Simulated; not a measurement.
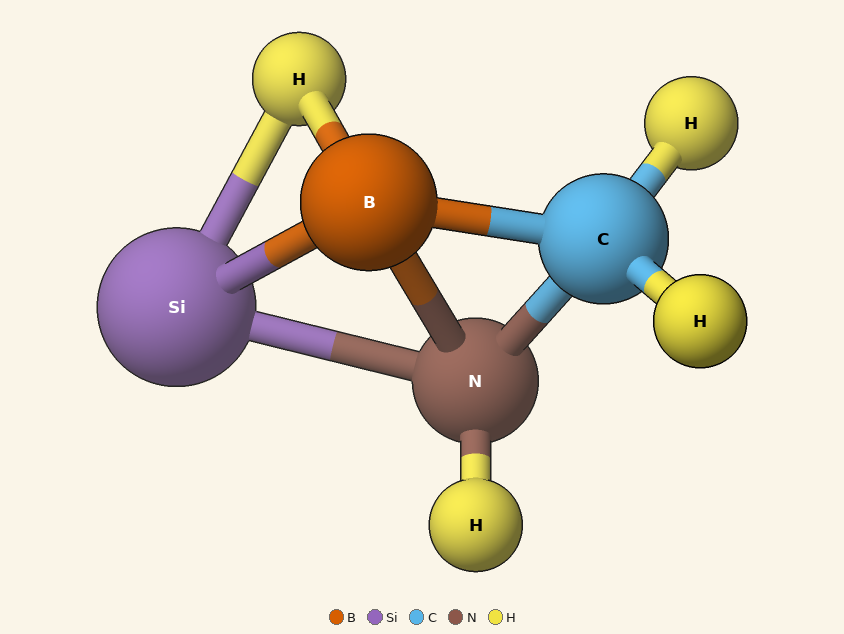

Computed geometry: PBE0-D4/def2-TZVP optimisation. No frequency run is at hand to confirm it as a minimum. Properties computed with RKS PBE0-D4/def2-TZVPP.

> Estimate the HOMO–LUMO gap.

5.04 eV.

> What is the dispersion correction?

−13.7 kJ/mol.

> Estimate the HOMO energy (Kohn–Sham orbital).

−6.10 eV.

Time and hardware: the PBE0-D4/def2-TZVPP run behind this (8 atoms in its input) took 3 s (wall time) on 2 threads of Arm Neoverse V1. The host was shared with other jobs. The program was a development build.
